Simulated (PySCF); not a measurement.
# C2H6ITl (Tl(CH3)2(I)): the cost of one run

The runs use PySCF 2.14.0; PBE0, Tl def2-SVP with ECP60, C def2-SVP, H def2-SVP, I def2-SVP with ECP28; scalar-relativistic core potentials, no spin–orbit coupling.

3 further runs of the same task are left out: 2 for a known fault of the program, 1 that didn't finish.

### 1 Where the work starts

10 atoms, charge 0, spin multiplicity 1.

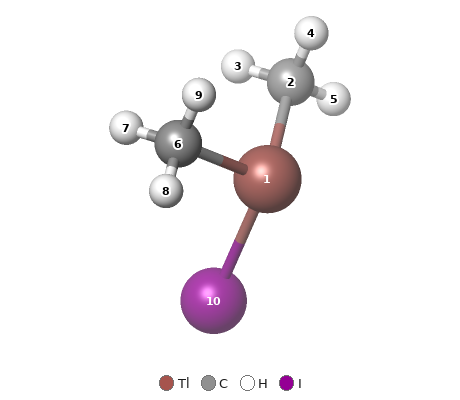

As it starts; thallium brown, carbon grey, hydrogen white, iodine purple; atoms are numbered from 1 in the order of the file.

Coordinates:

```
Tl    0.0000    0.0000    0.0000
C     2.0978    0.0000   -0.7638
H     2.0875    0.0000   -1.8538
H     2.6149    0.8900   -0.4053
H     2.6149   -0.8900   -0.4053
C    -1.0489    1.8167   -0.7638
H    -1.0438    1.8078   -1.8538
H    -2.0782    1.8196   -0.4053
H    -0.5367    2.7096   -0.4053
I    -1.2890   -2.2325   -0.9387
```

Formal oxidation states: Tl +3.

### 2 SCF at the start, singlet

Input file run.py (the lines that set the calculation):

```python
mol = gto.M(atom='''
Tl     0.00000     0.00000     0.00000
C      2.09780     0.00000    -0.76380
H      2.08750     0.00000    -1.85380
H      2.61490     0.89000    -0.40530
H      2.61490    -0.89000    -0.40530
C     -1.04890     1.81670    -0.76380
H     -1.04380     1.80780    -1.85380
H     -2.07820     1.81960    -0.40530
H     -0.53670     2.70960    -0.40530
I     -1.28900    -2.23250    -0.93870''',
    basis={'Tl': 'def2-SVP', 'C': 'def2-SVP', 'H': 'def2-SVP', 'I': 'def2-SVP'},
    ecp={'Tl': 'def2-SVP', 'I': 'def2-SVP'},
    charge=0, spin=0)
mf = dft.RKS(mol, xc='PBE0')
mf.grids.atom_grid = (50, 194)
mf = mf.density_fit()  # fitting sets: Tl def2-universal-JKFIT, C def2-universal-JKFIT, H def2-universal-JKFIT, I def2-universal-JKFIT
mf.conv_tol = 1e-08; mf.max_cycle = 55
mf.kernel(dm0)  # dm0: free metal ions and neutral atoms
```

On the command line:

```console
> OMP_NUM_THREADS=2 python run.py
```

**Question.** How long does this run take on 2 threads of Arm Neoverse V1, shared host, and how much memory does it need?

About 4.7 s, with a peak of 0.63 GiB.
